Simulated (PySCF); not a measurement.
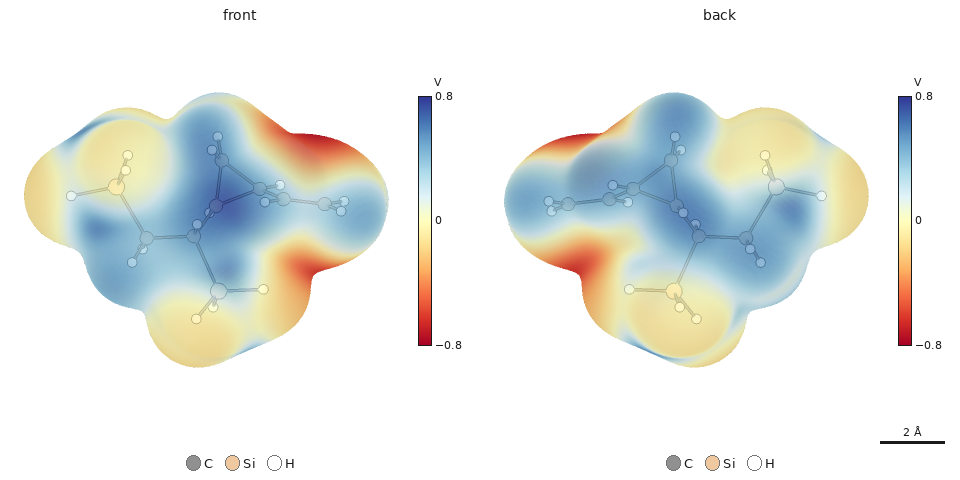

Figure 1: C7H16Si2. The electrostatic potential painted on the density surface at 0.001 e/bohr³, seen from the front and from behind; red is negative and blue positive.

Geometry: GFN2-xTB.

The calculation used PBE0/pcSseg-1, SCF density, gas phase, non-relativistic (PySCF 2.14.0).

```xyz
25

C     2.6218   -0.2207    2.6112
C     1.7560    0.2151    1.7102
C     1.7621   -0.2003    0.3028
C     1.3903    0.7930   -0.7724
C     0.4861   -0.3652   -0.4950
C    -0.8841   -0.1766    0.1094
Si   -1.3247   -1.6397    1.2611
C    -1.9418   -0.0294   -0.9927
Si   -1.7435    1.5037   -2.1034
H     3.3912   -0.9321    2.3592
H     2.5986    0.1134    3.6340
H     0.9985    0.9331    1.9935
H     2.5626   -0.8922    0.0640
H     1.9738    0.8087   -1.6806
H     1.0683    1.7713   -0.4474
H     0.5099   -1.1722   -1.2210
H    -0.8840    0.7479    0.6954
H    -1.3586   -2.8687    0.4643
H    -0.3352   -1.7616    2.3285
H    -2.6542   -1.3963    1.8279
H    -2.9289    0.0110   -0.5248
H    -1.9385   -0.9302   -1.6112
H    -0.5803    1.3852   -2.9819
H    -1.6076    2.6945   -1.2591
H    -2.9489    1.6326   -2.9268
```

Question: Where is the surface potential most negative and most positive?

Answer: The most negative region (about −0.7 V) lies over the π face of C1 and C2, the most positive (about +0.7 V) over H12 and H17.

Question: What dipole moment does the calculation give?

Answer: Its dipole moment is 0.36 D.

The PBE0/pcSseg-1 NMR shielding run behind this (25 atoms in its input) took 2.3 min on one thread of Arm Neoverse N1, with a peak memory of 1.1 GiB. The host was shared with other jobs, which can slow a run.
